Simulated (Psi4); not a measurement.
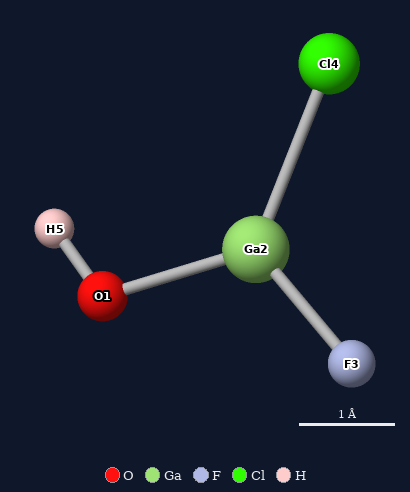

The starting structure (ball-and-stick view, seen at a tilt; atoms are numbered from 1 in the order of the input). Sticks mark near contacts.

## Run report: GaHClOF, molecular dynamics (part 1 of 2)

- system: GaHClOF, SMILES [OH][Ga]([F])[Cl]
- method: BLYP/6-311G**, RKS (Psi4 1.11)

The geometry comes from this level: PBE0-D4/def2-TZVP.

Input file (run.py):
```python
import numpy as np
from ase.calculators.psi4 import Psi4
from ase import Atoms
from ase import units
from ase.md.velocitydistribution import MaxwellBoltzmannDistribution, Stationary
from ase.md.verlet import VelocityVerlet

mol = Atoms(['O', 'Ga', 'F', 'Cl', 'H'], positions=[
    [-0.411400, -1.212900, 0.567400],
    [0.024700, 0.194000, -0.397200],
    [-0.341800, 0.143700, -2.089800],
    [0.960300, 1.923100, 0.382300],
    [-0.182000, -1.121400, 1.495800],
])
calc = Psi4(atoms=mol, method='blyp', basis='6-311G**', memory='1600MB', num_threads=1, charge=0, multiplicity=1, label='psi4-calc')
calc.psi4.set_options({'df_basis_scf': 'def2-universal-jkfit'})
mol.calc = calc

MaxwellBoltzmannDistribution(mol, temperature_K=300.0, rng=np.random.default_rng(341))
Stationary(mol)
dyn = VelocityVerlet(mol, 0.25 * units.fs)
def show():
    ep, ek = mol.get_potential_energy(), mol.get_kinetic_energy()
    print(f'step {dyn.nsteps:3d}  Epot {ep:14.6f}  Ekin {ek:9.6f}  Etot {ep + ek:14.6f} eV  T {mol.get_temperature():7.1f} K')
dyn.attach(show)
dyn.run(25)
```

Hardware: 1 thread of Intel Xeon (Granite Rapids), 32 GiB of memory available, shared host.

Launch command:
```bash
python run.py
```

What the program printed:
```
gradient() will perform analytic gradient computation.

   => Loading Basis Set <=

    Name: 6-311G**
    Role: ORBITAL
    Keyword: BASIS

         ---------------------------------------------------------
                                   SCF
                              RKS Reference
                        1 Threads,   1525 MiB Core
         ---------------------------------------------------------

  ==> Geometry <==

    Molecular point group: c1
    Full point group: C1

    Geometry (in Angstrom), charge = 0, multiplicity = 1:

       Center              X                  Y                   Z               Mass
    ------------   -----------------  -----------------  -----------------  -----------------
         O           -0.538958730717    -1.719469848793     0.832050846691    15.994914619570
         GA          -0.141408022032    -0.256272486947    -0.085117615811    68.925573500000
         F           -0.466674150067    -0.304764033926    -1.782928858506    18.998403162730
         CL           0.787219596176     1.497483135138     0.704215376962    34.968852682000
         H           -0.292585053667    -1.397797790164     1.791378132155     1.007825032230

  Running in c1 symmetry.

  Rotational constants: A =      0.20529  B =      0.09560  C =      0.06524 [cm^-1]
  Rotational constants: A =   6154.31793  B =   2865.89324  C =   1955.84717 [MHz]
  Nuclear repulsion =  363.431953554366203

  Charge       = 0
  Multiplicity = 1
  Electrons    = 66
  Nalpha       = 33
  Nbeta        = 33

  ==> Algorithm <==

  SCF Algorithm Type is DF.
  DIIS enabled.
  MOM disabled.
  Fractional occupation disabled.
  Guess Type is SAD.
  Energy threshold   = 1.00e-08
  Density threshold  = 1.00e-08
  Integral threshold = 1.00e-12

  ==> Primary Basis <==

  Basis Set: 6-311G**
    Blend: 6-311G**
    Number of shells: 50
    Number of basis functions: 112
    Number of Cartesian functions: 118
    Spherical Harmonics?: true
    Max angular momentum: 2

  ==> DFT Potential <==

   => LibXC <=

    Version 7.1.2

   => Composite Functional: BLYP <=

    BLYP GGA Exchange-Correlation Functional

    Deriv               =              1
    GGA                 =           TRUE
    Meta                =          FALSE

    Exchange Hybrid     =          FALSE
    MP2 Hybrid          =          FALSE

   => Exchange Functionals <=

    1.0000     XC_GGA_X_B88

   => Correlation Functionals <=

    1.0000     XC_GGA_C_LYP

   => LibXC Density Thresholds  <==

    XC_GGA_C_LYP:  1.00E-14
    XC_GGA_X_B88:  1.00E-15

   => Molecular Quadrature <=

    Radial Scheme          =       TREUTLER
    Pruning Scheme         =           NONE
    Nuclear Scheme         =       TREUTLER

    Blocking Scheme        =         OCTREE
    BS radius alpha        =              1
    Pruning alpha          =              1
    Radial Points          =             75
    Spherical Points       =            302
    Total Points           =         109359
    Total Blocks           =            903
    Max Points             =            256
    Max Functions          =            102
    Weights Tolerance      =       1.00E-15

   => Loading Basis Set <=

    Name: DEF2-UNIVERSAL-JKFIT
    Role: JKFIT
    Keyword: DF_BASIS_SCF

  ==> Integral Setup <==

  DFHelper Memory: AOs need 0.054 GiB; user supplied 0.900 GiB.
  SCF_SUBTYPE=INCORE selected. In-core MEM_DF algorithm will be used.
  Using in-core AOs.

  ==> MemDFJK: Density-Fitted J/K Matrices <==

    J tasked:                   Yes
    K tasked:                    No
    wK tasked:                   No
    Memory [MiB]:               921
    Algorithm:                 Core
    Schwarz Cutoff:           1E-12
    Mask sparsity (%):       9.3112
    Fitting Condition:        1E-10

   => Auxiliary Basis Set <=

  Basis Set: DEF2-UNIVERSAL-JKFIT
    Blend: DEF2-UNIVERSAL-JKFIT
    Number of shells: 154
    Number of basis functions: 566
    Number of Cartesian functions: 732
    Spherical Harmonics?: true
    Max angular momentum: 5

  Cached 100.0% of DFT collocation blocks in 0.218 [GiB].

  Minimum eigenvalue in the overlap matrix is 1.1623963097E-02.
  Reciprocal condition number of the overlap matrix is 2.4464384332E-03.
    Using symmetric orthogonalization.

  ==> Pre-Iterations <==

  SCF Guess: Superposition of Atomic Densities via on-the-fly atomic UHF (no occupation information).

   -------------------------
    Irrep   Nso     Nmo
   -------------------------
     A        112     112
   -------------------------
    Total     112     112
   -------------------------

  ==> Iterations <==

                           Total Energy        Delta E     RMS |[F,P]|

   @DF-RKS iter SAD: -2557.69490358095163   -2.55769e+03   0.00000e+00
   @DF-RKS iter   1: -2558.52494078450627   -8.30037e-01   3.35765e-02 DIIS/ADIIS
   @DF-RKS iter   2: -2501.79244714750348    5.67325e+01   9.42173e-02 DIIS/ADIIS
   @DF-RKS iter   3: -2558.42737873766055   -5.66349e+01   3.66767e-02 DIIS/ADIIS
   @DF-RKS iter   4: -2560.65408133235951   -2.22670e+00   7.50527e-03 DIIS/ADIIS
   @DF-RKS iter   5: -2560.65068812659365    3.39321e-03   7.47156e-03 DIIS/ADIIS
   @DF-RKS iter   6: -2560.91602229619457   -2.65334e-01   8.11291e-04 DIIS/ADIIS
   @DF-RKS iter   7: -2560.91832026539714   -2.29797e-03   5.73257e-04 DIIS/ADIIS
   @DF-RKS iter   8: -2560.91980326223120   -1.48300e-03   2.19775e-04 DIIS/ADIIS
   @DF-RKS iter   9: -2560.92000257974314   -1.99318e-04   6.91509e-05 DIIS
   @DF-RKS iter  10: -2560.92002506546487   -2.24857e-05   2.25678e-05 DIIS
   @DF-RKS iter  11: -2560.92002831837863   -3.25291e-06   2.82133e-06 DIIS
   @DF-RKS iter  12: -2560.92002835799121   -3.96126e-08   2.93848e-07 DIIS
   @DF-RKS iter  13: -2560.92002835838048   -3.89264e-10   8.14526e-08 DIIS
   @DF-RKS iter  14: -2560.92002835842095   -4.04725e-11   1.33733e-08 DIIS
   @DF-RKS iter  15: -2560.92002835842050    4.54747e-13   1.06668e-09 DIIS
  Energy and wave function converged.

  ==> Post-Iterations <==

   Electrons on quadrature grid:
      Ntotal   =   65.9999368468 ; deviation = -6.315e-05

    Orbital Energies [Eh]
    ---------------------

    Doubly Occupied:

       1A   -371.083737     2A   -100.769295     3A    -45.396632
       4A    -40.251919     5A    -40.247420     6A    -40.246324
       7A    -24.248310     8A    -18.805681     9A     -9.197089
      10A     -7.029211    11A     -7.022390    12A     -7.021630
      13A     -5.316098    14A     -3.652358    15A     -3.644250
      16A     -3.642001    17A     -1.047166    18A     -0.920385
      19A     -0.801400    20A     -0.784576    21A     -0.783024
      22A     -0.778104    23A     -0.770343    24A     -0.739044
      25A     -0.457887    26A     -0.416673    27A     -0.368045
      28A     -0.347992    29A     -0.346730    30A     -0.319444
      31A     -0.309622    32A     -0.298729    33A     -0.291411

    Virtual:

      34A     -0.105877    35A     -0.057931    36A     -0.015814
      37A      0.029237    38A      0.059840    39A      0.069335
      40A      0.118997    41A      0.126275    42A      0.164079
      43A      0.210609    44A      0.270956    45A      0.277433
      46A      0.283044    47A      0.297340    48A      0.312653
      49A      0.357915    50A      0.433063    51A      0.514505
      52A      0.562557    53A      0.567036    54A      0.578761
      55A      0.765987    56A      0.771963    57A      0.793802
      58A      0.804256    59A      0.815868    60A      0.861396
      61A      0.875845    62A      0.938227    63A      1.027741
      64A      1.036453    65A      1.061931    66A      1.126640
      67A      1.282118    68A      1.400609    69A      1.491592
      70A      1.717160    71A      1.728914    72A      1.789119
      73A      1.809570    74A      1.854651    75A      1.882826
      76A      1.900653    77A      2.032951    78A      2.049733
      79A      2.234825    80A      2.339036    81A      2.739742
      82A      2.931968    83A      2.940501    84A      3.060593
      85A      3.484117    86A      3.555135    87A      3.587260
      88A      3.658122    89A      3.712289    90A      3.721859
      91A      3.757058    92A      3.827694    93A      4.111015
      94A      4.652547    95A      4.759114    96A      4.826510
      97A      5.169144    98A      5.961972    99A      5.997774
     100A      6.056992   101A      9.398679   102A     25.217459
     103A     25.264361   104A     25.736787   105A     39.936476
     106A     49.361715   107A     66.238217   108A    206.371072
     109A    206.521570   110A    206.563048   111A    214.587806
     112A    784.475930

    Final Occupation by Irrep:
              A
    DOCC [    33 ]
    NA   [    33 ]
    NB   [    33 ]

  @DF-RKS Final Energy: -2560.92002835842050

   => Energetics <=

    Nuclear Repulsion Energy =            363.4319535543662028
    One-Electron Energy =               -4287.0639966122253099
    Two-Electron Energy =                1485.5495724283964591
    DFT Exchange-Correlation Energy =    -122.8375577289578331
    Empirical Dispersion Energy =           0.0000000000000000
    VV10 Nonlocal Energy =                  0.0000000000000000
    Total Energy =                      -2560.9200283584204954

Computation Completed

Properties will be evaluated at   0.000000,   0.000000,   0.000000 [a0]

Properties computed using the SCF density matrix

 Multipole Moments:

 ------------------------------------------------------------------------------------
     Multipole            Electronic (a.u.)      Nuclear  (a.u.)        Total (a.u.)
 ------------------------------------------------------------------------------------

 L = 1.  Multiply by 2.5417464519 to convert [e a0] to [Debye]
 Dipole X            :         -0.3029763            0.3680472            0.0650709
 Dipole Y            :          0.6986582           -0.7250250           -0.0263667
 Dipole Z            :         -2.4140905            3.2776175            0.8635270
 Magnitude           :                                                    0.8663766

 ------------------------------------------------------------------------------------

	total time  =          3 seconds =       0.05 minutes

         ------------------------------------------------------------
                                   SCF GRAD
         ------------------------------------------------------------

  ==> Geometry <==

    Molecular point group: c1
    Full point group: C1

    Geometry (in Angstrom), charge = 0, multiplicity = 1:

       Center              X                  Y                   Z               Mass
    ------------   -----------------  -----------------  -----------------  -----------------
         O           -0.538958730717    -1.719469848793     0.832050846691    15.994914619570
         GA          -0.141408022032    -0.256272486947    -0.085117615811    68.925573500000
         F           -0.466674150067    -0.304764033926    -1.782928858506    18.998403162730
         CL           0.787219596176     1.497483135138     0.704215376962    34.968852682000
         H           -0.292585053667    -1.397797790164     1.791378132155     1.007825032230

  Nuclear repulsion =  363.431953554366203

  ==> Basis Set <==

  Basis Set: 6-311G**
    Blend: 6-311G**
    Number of shells: 50
    Number of basis functions: 112
    Number of Cartesian functions: 118
    Spherical Harmonics?: true
    Max angular momentum: 2

  ==> DFJKGrad: Density-Fitted SCF Gradients <==

    Gradient:                    1
    J tasked:                  Yes
    K tasked:                   No
    wK tasked:                  No
    Integrals threads:           1
    Memory [MiB]:             1144
    Schwarz Cutoff:          1E-12
    Fitting Condition:       1E-10

   => Auxiliary Basis Set <=

  Basis Set: DEF2-UNIVERSAL-JKFIT
    Blend: DEF2-UNIVERSAL-JKFIT
    Number of shells: 154
    Number of basis functions: 566
    Number of Cartesian functions: 732
    Spherical Harmonics?: true
    Max angular momentum: 5

  ==> DFT Potential <==

   => LibXC <=

    Version 7.1.2

   => Composite Functional: BLYP <=

    BLYP GGA Exchange-Correlation Functional

    Deriv               =              1
    GGA                 =           TRUE
    Meta                =          FALSE

    Exchange Hybrid     =          FALSE
    MP2 Hybrid          =          FALSE

   => Exchange Functionals <=

    1.0000     XC_GGA_X_B88

   => Correlation Functionals <=

    1.0000     XC_GGA_C_LYP

   => LibXC Density Thresholds  <==

    XC_GGA_C_LYP:  1.00E-14
    XC_GGA_X_B88:  1.00E-15

   => Molecular Quadrature <=

    Radial Scheme          =       TREUTLER
    Pruning Scheme         =           NONE
    Nuclear Scheme         =       TREUTLER

    Blocking Scheme        =         OCTREE
    BS radius alpha        =              1
    Pruning alpha          =              1
    Radial Points          =             75
    Spherical Points       =            302
    Total Points           =         109359
    Total Blocks           =            903
    Max Points             =            256
    Max Functions          =            102
    Weights Tolerance      =       1.00E-15

  -Total Gradient:
     Atom            X                  Y                   Z
    ------   -----------------  -----------------  -----------------
       1       -0.010410331917    -0.011288719398    -0.055728315034
       2       -0.004089936596    -0.005256295129    -0.000050263508
       3        0.004326139857    -0.000421626203     0.023037799287
       4       -0.003151702403    -0.006964003437    -0.004368706619
       5        0.013132876686     0.023818472024     0.037396084142

	total time  =          2 seconds =       0.03 minutes
```

Standard output:
```
step   0  Epot  -69686.313351  Ekin  0.339237  Etot  -69685.974114 eV  T   524.9 K
step   1  Epot  -69686.305436  Ekin  0.331364  Etot  -69685.974071 eV  T   512.7 K
step   2  Epot  -69686.293834  Ekin  0.319845  Etot  -69685.973989 eV  T   494.9 K
step   3  Epot  -69686.280108  Ekin  0.306229  Etot  -69685.973879 eV  T   473.8 K
step   4  Epot  -69686.266245  Ekin  0.292482  Etot  -69685.973763 eV  T   452.5 K
step   5  Epot  -69686.254338  Ekin  0.280673  Etot  -69685.973666 eV  T   434.3 K
step   6  Epot  -69686.246201  Ekin  0.272589  Etot  -69685.973612 eV  T   421.8 K
step   7  Epot  -69686.242990  Ekin  0.269372  Etot  -69685.973618 eV  T   416.8 K
step   8  Epot  -69686.244961  Ekin  0.271273  Etot  -69685.973687 eV  T   419.7 K
step   9  Epot  -69686.251418  Ekin  0.277610  Etot  -69685.973809 eV  T   429.5 K
step  10  Epot  -69686.260887  Ekin  0.286927  Etot  -69685.973960 eV  T   444.0 K
step  11  Epot  -69686.271433  Ekin  0.297318  Etot  -69685.974116 eV  T   460.0 K
step  12  Epot  -69686.281055  Ekin  0.306802  Etot  -69685.974253 eV  T   474.7 K
step  13  Epot  -69686.288031  Ekin  0.313675  Etot  -69685.974356 eV  T   485.3 K
step  14  Epot  -69686.291160  Ekin  0.316741  Etot  -69685.974419 eV  T   490.1 K
step  15  Epot  -69686.289866  Ekin  0.315424  Etot  -69685.974442 eV  T   488.0 K
```

Time and hardware: the Psi4 run behind this (5 atoms in its input) took 1.9 min on one thread of Intel Xeon 6975P-C (Granite Rapids). The machine was shared with other jobs, which can slow a run.
